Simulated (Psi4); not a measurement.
# C2H7AlO (SMILES C[CH2][AlH][OH]): B2PLYP/6-31G(d) (density fitting for correlation, spherical functions)

What is the vertical ionisation energy of C2H7AlO at B2PLYP/6-31G* (density fitting for correlation, spherical functions)? 

The calculation is run with Psi4 1.11.

1 further run of the same task is left out (set aside as unsound or not needed). Runs told in other sessions of the task aren't counted.

**1. The system as given**

C2H7AlO has 11 atoms, charge 0, and is taken as a singlet. SMILES: `C[CH2][AlH][OH]`. The shape is that of a PBE0-D4/def2-TZVP optimisation. This is one conformer, not always the lowest.

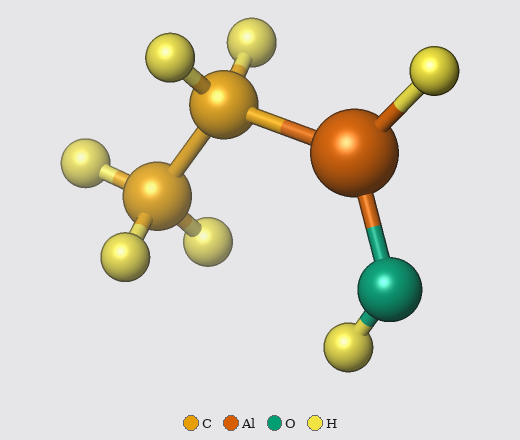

The structure, seen from a chosen angle (carbon amber, aluminium orange, oxygen teal, hydrogen yellow).

**2. A single-point energy at B2PLYP/6-31G(d) (density fitting for correlation, spherical functions)**

Contents of c2h7alo.py:

```python
import psi4

psi4.set_memory(2200000000)
psi4.set_num_threads(1)
psi4.core.set_output_file('c2h7alo.out', False)

mol = psi4.geometry("""
0 1
C     -2.10061956     1.56733885     0.20106686
C      0.33240283     0.73321374     1.51556035
Al     2.37066142    -1.79127139    -0.26040426
O      1.44110514    -2.97972015    -3.09782804
H     -3.38449949    -0.02248774    -0.11092692
H     -3.14185865     2.97631865     1.29937568
H     -1.72078461     2.40618827    -1.64954193
H     -0.09316350    -0.01889726     3.40282983
H      1.54730775     2.37500779     1.88575770
H      4.95542882    -2.87748597     0.77932305
H     -0.08277000    -2.47573020    -3.92647294
units au
symmetry c1
""")

options = {'basis': '6-31G*', 'puream': True, 'e_convergence': 1e-09, 'd_convergence': 1e-08, 'scf_type': 'pk', 'dft_radial_points': 99, 'dft_spherical_points': 590, 'num_frozen_docc': 8}
psi4.set_options(options)

e, wfn = psi4.energy('B2PLYP', return_wfn=True)
print('E =', round(e, 9))
```

Run with:

```
$ python c2h7alo.py
```

c2h7alo.out:

```text
[...]
  Running in c1 symmetry.
[...]
  Nuclear repulsion =  154.697806253555740
[...]
  Multiplicity = 1
[...]
  Nalpha       = 20
  Nbeta        = 20
[...]
    Number of basis functions: 74
[...]
   @RKS iter   1:  -397.33707427258531   -7.23868e-01   1.07863e-02 ADIIS/DIIS
[...]
   @RKS iter  11:  -397.63191210481563   -6.13909e-12   4.85136e-09 DIIS
[...]
    Orbital Energies [Eh]
    ---------------------
    Doubly Occupied:
       1A    -57.036160     2A    -19.709155     3A    -10.610253
       4A    -10.591976     5A     -4.432207     6A     -2.888927
       7A     -2.884273     8A     -2.882391     9A     -1.099242
      10A     -0.856985    11A     -0.701410    12A     -0.567128
      13A     -0.504474    14A     -0.489229    15A     -0.433251
      16A     -0.413650    17A     -0.405408    18A     -0.385822
      19A     -0.381725    20A     -0.313386
[...]
  @RKS Final Energy:  -397.63191210481563
   => Energetics <=
    Nuclear Repulsion Energy =            154.6978062535557399
    One-Electron Energy =                -855.4850732733145833
    Two-Electron Energy =                 322.6732150225350892
    DFT Exchange-Correlation Energy =     -19.5178601075918863
    Empirical Dispersion Energy =           0.0000000000000000
    VV10 Nonlocal Energy =                  0.0000000000000000
    Total Energy =                       -397.6319121048156262
[...]
 Multipole Moments:
 ------------------------------------------------------------------------------------
     Multipole            Electronic (a.u.)      Nuclear  (a.u.)        Total (a.u.)
 ------------------------------------------------------------------------------------
 L = 1.  Multiply by 2.5417464519 to convert [e a0] to [Debye]
 Dipole X            :          4.0968354           -4.6868172           -0.5899817
 Dipole Y            :         -4.2110653            4.7045078            0.4934425
 Dipole Z            :         -2.1887200            2.3355370            0.1468170
 Magnitude           :                                                    0.7830193
[...]
```

Standard output:

```text
E = -397.795137121
```

It took 10 s on 1 thread of AMD EPYC 9R45 (Zen 5), shared host; peak memory 1.4 GiB.

**3. The doublet cation at the same level**

Contents of c2h7alo.xyz:

```xyz
11
C2H7AlO
C     -1.111600     0.829400     0.106400
C      0.175900     0.388000     0.802000
Al     1.254500    -0.947900    -0.137800
O      0.762600    -1.576800    -1.639300
H     -1.791000    -0.011900    -0.058700
H     -1.662600     1.575000     0.687600
H     -0.910600     1.273300    -0.872900
H     -0.049300    -0.010000     1.800700
H      0.818800     1.256800     0.997900
H      2.622300    -1.522700     0.412400
H     -0.043800    -1.310100    -2.077800
```

Contents of c2h7alo_ase.py:

```python
import numpy as np
from ase.calculators.psi4 import Psi4
from ase.io import read

atoms = read('c2h7alo.xyz')
calc = Psi4(atoms=atoms, method='b2plyp', basis='6-31G*', memory='2200MB', num_threads=1, charge=1, multiplicity=2, label='c2h7alo', reference='uks')
calc.psi4.set_options({'puream': True, 'e_convergence': 1e-09, 'd_convergence': 1e-08, 'scf_type': 'pk', 'dft_radial_points': 99, 'dft_spherical_points': 590, 'num_frozen_docc': 8, 'maxiter': 100})
atoms.calc = calc

print(f'energy: {atoms.get_potential_energy():.6f} eV')
```

Run with:

```
$ python c2h7alo_ase.py
```

c2h7alo.dat:

```text
[...]
  Running in c1 symmetry.
[...]
  Nuclear repulsion =  154.697806134129877
[...]
  Multiplicity = 2
[...]
  Nalpha       = 20
  Nbeta        = 19
[...]
    Number of basis functions: 74
[...]
   @UKS iter   1:  -397.03781722189780   -4.24611e-01   9.64990e-03 DIIS/ADIIS
[...]
   @UKS iter  16:  -397.28365353891752   -2.04636e-11   7.24391e-09 DIIS
[...]
   @S^2 Observed:                7.658984023E-01
[...]
    Orbital Energies [Eh]
    ---------------------
    Alpha Occupied:
       1A    -57.306285     2A    -19.921483     3A    -10.893130
       4A    -10.831581     5A     -4.697849     6A     -3.153459
       7A     -3.152803     8A     -3.147490     9A     -1.306445
      10A     -1.121186    11A     -0.956698    12A     -0.776877
      13A     -0.754675    14A     -0.744247    15A     -0.687001
      16A     -0.645689    17A     -0.638050    18A     -0.613764
      19A     -0.597309    20A     -0.584683
    Alpha Virtual:
      21A     -0.175056    22A     -0.145472    23A     -0.103934
      24A     -0.047090    25A     -0.026789    26A     -0.017028
[...]
  @UKS Final Energy:  -397.28365353891752
   => Energetics <=
    Nuclear Repulsion Energy =            154.6978061341298769
    One-Electron Energy =                -845.8629413501288354
    Two-Electron Energy =                 313.2310047639134041
    DFT Exchange-Correlation Energy =     -19.3495230868320149
    Empirical Dispersion Energy =           0.0000000000000000
    VV10 Nonlocal Energy =                  0.0000000000000000
    Total Energy =                       -397.2836535389175197
  UHF NO Occupations:
  HONO-2 :   18  A 1.9991299
  HONO-1 :   19  A 1.9938525
[...]
 Multipole Moments:
 ------------------------------------------------------------------------------------
     Multipole            Electronic (a.u.)      Nuclear  (a.u.)        Total (a.u.)
 ------------------------------------------------------------------------------------
 L = 1.  Multiply by 2.5417464519 to convert [e a0] to [Debye]
 Dipole X            :          4.1937616           -4.6868172           -0.4930556
 Dipole Y            :         -3.6424474            4.7045078            1.0620604
 Dipole Z            :         -1.1986857            2.3355370            1.1368512
 Magnitude           :                                                    1.6320254
[...]
```

On the terminal:

```text
energy: -10815.028851 eV
```

It took 22 s on 1 thread of AMD EPYC 9R45 (Zen 5), shared host; peak memory 1.4 GiB.

**4. Results**

Level: B2PLYP/6-31G* (density fitting for correlation, spherical functions), 8 core orbitals frozen.

```
                                                                quantity          value
                                           singlet C2H7AlO: total energy  -397.79514 Eh
                      singlet C2H7AlO: HOMO energy (SCF part's orbitals)       -8.53 eV
                      singlet C2H7AlO: LUMO energy (SCF part's orbitals)        0.71 eV
                    singlet C2H7AlO: HOMO–LUMO gap (SCF part's orbitals)        9.24 eV
                                            doublet cation: total energy  -397.44498 Eh
doublet cation: HOMO energy (SCF part's orbitals) (highest over α and β)      -15.72 eV
 doublet cation: LUMO energy (SCF part's orbitals) (lowest over α and β)      -10.43 eV
                                                    doublet cation: ⟨S²⟩          0.766
                      vertical ionisation energy (to the doublet cation)       9.528 eV
```

What this shows: Removing an electron at fixed nuclei costs 9.53 eV (220 kcal/mol). −ε(HOMO) before ionisation, 8.53 eV, is 1.00 eV below this ionisation energy.
